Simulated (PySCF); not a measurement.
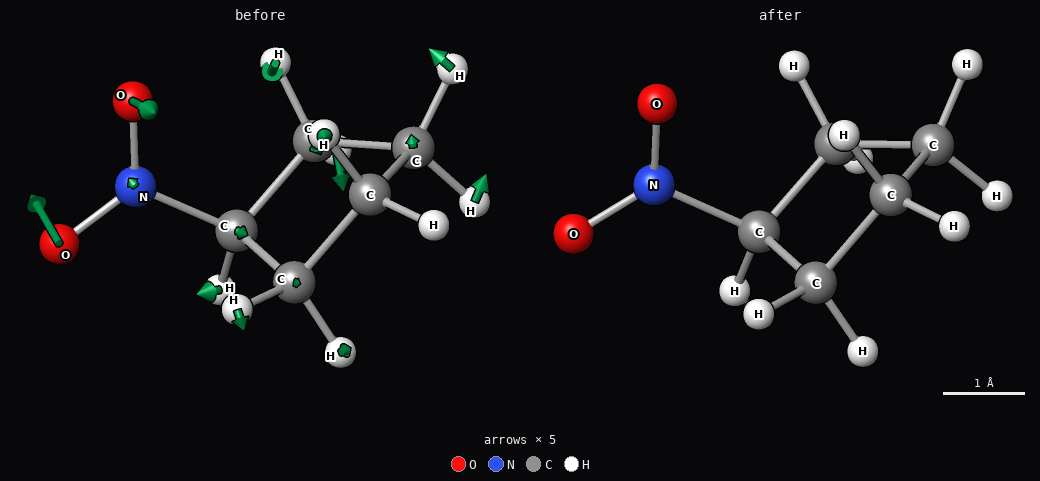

The structure of C₅H₉NO₂ before (left) and after (right) a relaxation, at one scale. The green arrows give the displacements, 5 times their true length.

Style: ball-and-stick. Shown from a free direction.

The start comes from GFN2-xTB. Its atoms were then displaced at random by about 0.01 Å.

These are results of PySCF 2.14.0, density-fitted response routines, PBE0-D3(BJ)/def2-SVP geometry optimisation, gas phase, not measurements. 

### Describe what moved and what it gained.

Over 6 geometry steps the energy falls by 15.5 kJ/mol. An O atom moves most after the best rigid fit: 0.21 Å. Largest moves by element: O 0.21 Å, H 0.12 Å, C 0.05 Å, N 0.03 Å. Near-neighbour distances that change, for instance: C–N 1.453 → 1.507 Å, C–C 1.566 → 1.537 Å, N–O 1.182 → 1.211 Å, C–H 1.073 → 1.100 Å. Bond angles that change, for instance: N–C–H 108.8° → 103.6°, O–N–C 120.6° → 117.8°, C–C–H 112.7° → 114.8°.

Timing: the PBE0-D3(BJ)/def2-SVP geometry optimisation behind this (17 atoms in its input) needed 81 s of wall time on one thread of Arm Neoverse V1, with a peak memory of 0.72 GiB. The host was shared, so the time is rough.
